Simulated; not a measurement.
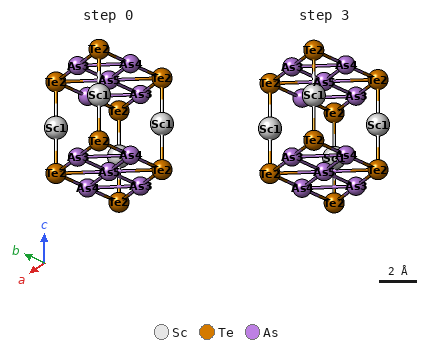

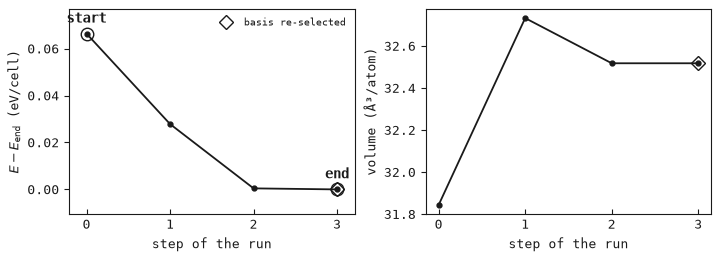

First and last geometry of a relaxation of crystalline ScTeAs3 (a generated structure, set up in P6/mmm) (coarse preliminary run), with the history of the run. A ball-and-stick model of the cell of the calculation, seen from a free direction.

Theory: DFT PBE, scalar-relativistic, plane waves, PAW. Set-up: plane-wave cutoff 420 eV; k-point mesh 3 × 3 × 4; occupations gaussian; smearing width 0.1 eV; no spin polarisation; cell and atoms relaxed; force threshold 0.04 eV/Å; at most 70 steps.

Question: Read the history and describe the run.

Answer: It converged. After 2 accepted moves (3 points after the start) the energy has fallen by 66.4 meV per cell of the calculation. All forces vanish by symmetry, so only the cell relaxes. The pressure goes from 1.02 to −0.13 GPa. At 1 point the geometry stayed and the basis and grid were re-selected for the new cell (energy shift of 0.4 meV per cell of the calculation at most each time). The atoms keep their places relative to the cell (all moves are under 0.005 Å). Cell: a = b 5.865 → 5.974 Å (+1.9 %), c 5.346 → 5.260 Å (−1.6 %). Volume +2.1 %. Near-neighbour distances that change, for instance: As3–As4 2.932 → 2.987 Å, Te2–As3 2.932 → 2.987 Å, Sc1–Te2 2.673 → 2.630 Å. The space group stays P6/mmm (No. 191).

| step | E − E(0), meV/atom | pressure, GPa | volume, Å³/atom | note |
| --- | --- | --- | --- | --- |
| 0 | 0.00 | 1.02 | 31.844 |  |
| 1 | -7.71 | -0.38 | 32.733 |  |
| 2 | -13.19 | -0.13 | 32.518 |  |
| 3 | -13.28 | -0.13 | 32.518 | same geometry, new basis |

The PBE cell relaxation behind this (5 atoms in its input) needed 35 s (wall time) on one thread of Intel Xeon at 2.5 GHz (Skylake/Cascade Lake), with a peak memory of 0.48 GiB. Launch command: `dft run input.yaml --threads 1 --pin off --max-ram 2560MiB --backend cpu --events-out ev --progress --plain --runs-dir out`. The host was shared, and the program was a development build.
